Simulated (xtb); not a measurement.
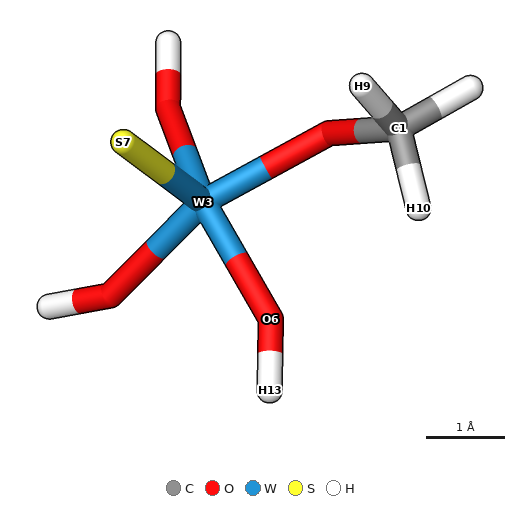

Fig. 1: The input geometry (stick view, seen at a tilt; atoms are numbered from 1 in the order of the input). Sticks mark near contacts.

**CH$_{6}$O$_{4}$SW: frequency calculation (part 1 of 2)**

- system: CH$_{6}$O$_{4}$SW, SMILES C[O][W]([OH])([OH])([OH])=[S]
- method: GFN2-xTB (xtb 6.7.1 later snapshot)

The geometry was optimised with GFN2-xTB.

Input (struc.xyz)
```
13

C      0.390737    -1.165755     1.791735
O     -0.341148    -0.949880     0.612822
W     -0.085293     0.328369    -0.691391
O     -0.999782    -0.814638    -1.854111
O     -0.661539     1.744288    -1.785041
O      0.017108     1.593411     0.681938
S      2.038182     0.024984    -1.176867
H     -0.090356    -1.941013     2.403370
H      1.411653    -1.488484     1.527077
H      0.442113    -0.225049     2.370526
H     -1.308986    -1.656212    -2.212364
H     -0.957268     2.047378    -2.651662
H      0.144579     2.502602     0.983867
```

Command:
```bash
xtb struc.xyz --raman --hess --chrg 0 --ptb -P 1 | tee out.txt
```

Output
```
* xtb version 6.7.1
   ID    Z sym.   atoms
    1    6 C      1
    2    8 O      2, 4-6
    3   74 W      3
    4   16 S      7
    5    1 H      8-13

           -------------------------------------------------
          |                Calculation Setup                |
           -------------------------------------------------

          program call               : xtb struc.xyz --raman --hess --chrg 0 --ptb -P 1
          coordinate file            : struc.xyz
          omp threads                :                     1

molecular fragmentation (1/2 indicates fragments):
1111112112111
# atoms in fragment 1/2:    11     2
 fragment masses (1/2) :      264.89       33.07
CMA distance (Bohr)    :   4.218
constraining FC (au)   :  0.0500

           -------------------------------------------------
          |                 G F N 2 - x T B                 |
           -------------------------------------------------

      * Hamiltonian:
        H0-scaling (s, p, d)           1.850000    2.230000    2.230000
        zeta-weighting                 0.500000
      * Dispersion:
        s8                             2.700000
        a1                             0.520000
        a2                             5.000000
        s9                             5.000000
      * Repulsion:
        kExp                           1.500000    1.000000
        rExp                           1.000000
      * Coulomb:
        alpha                          2.000000
        third order                    shell-resolved
        anisotropic                    true
        a3                             3.000000
        a5                             4.000000
        cn-shift                       1.200000
        cn-exp                         4.000000
        max-rad                        5.000000

          ...................................................
          :                      SETUP                      :
          :.................................................:
          :  # basis functions                  46          :
          :  # atomic orbitals                  44          :
          :  # shells                           22          :
          :  # electrons                        46          :
          :  max. iterations                   250          :
          :  Hamiltonian                  GFN2-xTB          :
          :  restarted?                      false          :
          :  GBSA solvation                  false          :
          :  PC potential                    false          :
          :  electronic temp.          300.0000000     K    :
          :  accuracy                    1.0000000          :
          :  -> integral cutoff          0.2500000E+02      :
          :  -> integral neglect         0.1000000E-07      :
          :  -> SCF convergence          0.1000000E-05 Eh   :
          :  -> wf. convergence          0.1000000E-03 e    :
          :  Broyden damping             0.4000000          :
          :  net charge                          0          :
          :  unpaired electrons                  0          :
          ...................................................

 iter      E             dE          RMSdq      gap      omega  full diag
   1    -17.2362008 -0.172362E+02  0.207E+01    1.04       0.0  T
   2    -17.9775854 -0.741385E+00  0.307E+01    8.64       1.0  T
   3    -23.0732661 -0.509568E+01  0.169E+01    8.66       1.0  T
   4    -25.8443720 -0.277111E+01  0.117E+01    6.18       1.0  T
   5    -26.3703599 -0.525988E+00  0.963E+00    5.53       1.0  T
   6    -26.6276431 -0.257283E+00  0.804E+00    4.96       1.0  T
   7    -26.9593746 -0.331731E+00  0.813E+00    3.29       1.0  T
   8    -27.4046427 -0.445268E+00  0.397E+00    2.39       1.0  T
   9    -27.4064838 -0.184103E-02  0.342E+00    2.74       1.0  T
  10    -27.4372627 -0.307789E-01  0.174E+00    3.36       1.0  T
  11    -27.3589129  0.783498E-01  0.524E+00    3.49       1.0  T
  12    -27.4412437 -0.823308E-01  0.139E+00    3.08       1.0  T
  13    -27.4396441  0.159960E-02  0.130E+00    3.36       1.0  T
  14    -27.4444002 -0.475606E-02  0.723E-01    3.36       1.0  T
  15    -27.4472899 -0.288976E-02  0.163E-01    3.24       1.0  T
  16    -27.4474780 -0.188034E-03  0.951E-02    3.30       1.0  T
  17    -27.4471463  0.331708E-03  0.314E-01    3.28       1.0  T
  18    -27.4474042 -0.257972E-03  0.154E-01    3.29       1.0  T
  19    -27.4474879 -0.836935E-04  0.329E-02    3.30       1.0  T
  20    -27.4474913 -0.335588E-05  0.107E-02    3.30       2.6  T
  21    -27.4474917 -0.440855E-06  0.322E-03    3.30       8.6  T
  22    -27.4474917 -0.201058E-07  0.893E-04    3.30      31.1  T
  23    -27.4474918 -0.255708E-08  0.541E-04    3.30      51.3  T

   *** convergence criteria satisfied after 23 iterations ***

         #    Occupation            Energy/Eh            Energy/eV
      -------------------------------------------------------------
         1        2.0000           -0.7792779             -21.2052
       ...           ...                  ...                  ...
        17        2.0000           -0.4521879             -12.3047
        18        2.0000           -0.4478385             -12.1863
        19        2.0000           -0.4251244             -11.5682
        20        2.0000           -0.4245462             -11.5525
        21        2.0000           -0.3802259             -10.3465
        22        2.0000           -0.3512670              -9.5585
        23        2.0000           -0.3507464              -9.5443 (HOMO)
        24                         -0.2293781              -6.2417 (LUMO)
        25                         -0.2177339              -5.9248
        26                         -0.2157849              -5.8718
        27                         -0.1853218              -5.0429
        28                          0.0077662               0.2113
       ...                                ...                  ...
        44                          1.1064286              30.1075
      -------------------------------------------------------------
                  HL-Gap            0.1213684 Eh            3.3026 eV
             Fermi-level           -0.2900623 Eh           -7.8930 eV

 SCC (total)                   0 d,  0 h,  0 min,  0.014 sec
 SCC setup                      ...        0 min,  0.000 sec (  0.622%)
 Dispersion                     ...        0 min,  0.000 sec (  0.354%)
 classical contributions        ...        0 min,  0.000 sec (  0.078%)
 integral evaluation            ...        0 min,  0.001 sec (  9.787%)
 iterations                     ...        0 min,  0.010 sec ( 69.841%)
 molecular gradient             ...        0 min,  0.003 sec ( 18.612%)
 printout                       ...        0 min,  0.000 sec (  0.594%)

         :::::::::::::::::::::::::::::::::::::::::::::::::::::
         ::                     SUMMARY                     ::
         :::::::::::::::::::::::::::::::::::::::::::::::::::::
         :: total energy             -27.310028719503 Eh    ::
         :: gradient norm              0.000096281484 Eh/a0 ::
         :: HOMO-LUMO gap              3.302601344613 eV    ::
         ::.................................................::
         :: SCC energy               -27.447458453557 Eh    ::
         :: -> isotropic ES           -0.007430652828 Eh    ::
         :: -> anisotropic ES         -0.006827390623 Eh    ::
         :: -> anisotropic XC          0.000738316857 Eh    ::
         :: -> dispersion             -0.010590841259 Eh    ::
         :: repulsion energy           0.137429734054 Eh    ::
         :: add. restraining           0.000000000000 Eh    ::
         :: total charge              -0.000000000000 e     ::
         :::::::::::::::::::::::::::::::::::::::::::::::::::::

           -------------------------------------------------
          |                Numerical Hessian                |
           -------------------------------------------------
step length          :   0.00500
SCC accuracy         :   0.30000
Hessian scale factor :   1.00000
frozen atoms in %    :   0.00000    0
RMS gradient         :   0.00010
estimated CPU  time      0.01 min
Hessian matrix computed using GFN2-xTB.

           -------------------------------------------------
          |                      P T B                      |
           -------------------------------------------------

                              @@@ @

Calculating vibrational intensities using PTB ...
estimated CPU  time      0.10 min
... done.

writing file <hessian>, containing the non-mass-weighted Hessian matrix in atomic units (Eₕ/Bohr²).

 projected vibrational frequencies (cm⁻¹)
eigval :       -0.00    -0.00    -0.00     0.00     0.00     0.00
eigval :       69.09    83.99   100.26   114.47   145.12   150.54
eigval :      171.41   175.15   217.11   230.73   288.21   303.33
eigval :      313.39   338.64   348.61   383.13   409.60   453.40
eigval :      470.81   473.64   490.14  1068.09  1108.54  1118.11
eigval :     1382.27  1442.23  1451.72  2800.03  2837.35  2887.64
eigval :     3517.15  3533.51  3546.01
           -------------------------------------------------
          |                Property Printout                |
           -------------------------------------------------

    * Orbital Energies and Occupations
```

The xtb run behind this (13 atoms in its input) took 7.3 s of wall time on one thread of Arm Neoverse V1. The host was shared with other jobs, which can slow a run.
